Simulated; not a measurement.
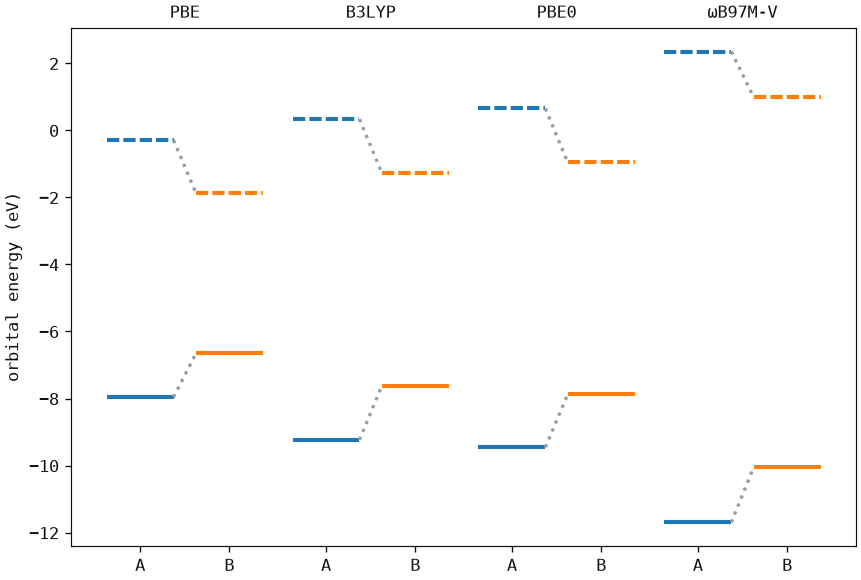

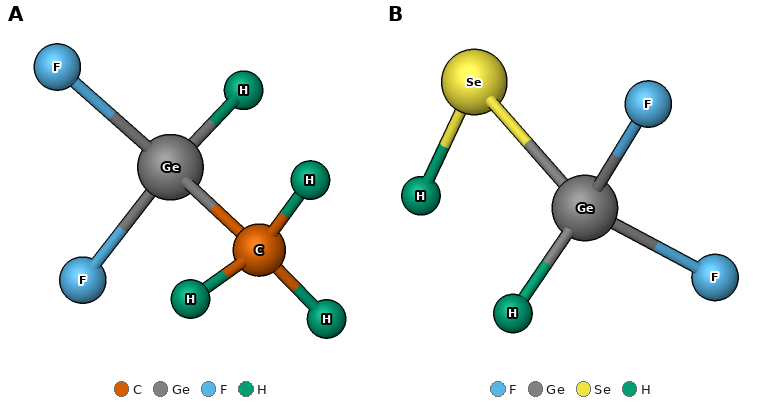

One change: A, CH₄F₂Ge (SMILES [CH3][GeH]([F])[F]), becomes B, GeH₂SeF₂ (SMILES [F][GeH]([F])[SeH]). CH₃ on Ge is replaced by SeH. HOMO (solid) and LUMO (dashed) computed in def2-TZVPP at PBE0-D4/def2-TZVP geometries, both minima by their frequencies, gas phase. Empty levels above zero depend strongly on the basis.

Q: What does the change do to HOMO and LUMO?

A: PBE: the HOMO rises by 1.30 eV, the LUMO falls by 1.57 eV, and the separation goes from 7.67 to 4.79 eV. B3LYP: the HOMO rises by 1.61 eV, the LUMO falls by 1.60 eV, and the separation goes from 9.57 to 6.36 eV. PBE0: the HOMO rises by 1.58 eV, the LUMO falls by 1.61 eV, and the separation goes from 10.11 to 6.92 eV. ωB97M-V: the HOMO rises by 1.65 eV, the LUMO falls by 1.36 eV, and the separation goes from 14.05 to 11.04 eV.

Q: Do the functionals agree on the effect?

A: They agree on the direction for both levels; the HOMO shift lies between 1.30 and 1.65 eV and the LUMO shift between −1.61 and −1.36 eV, while the separations themselves differ by up to 6.4 eV between functionals.
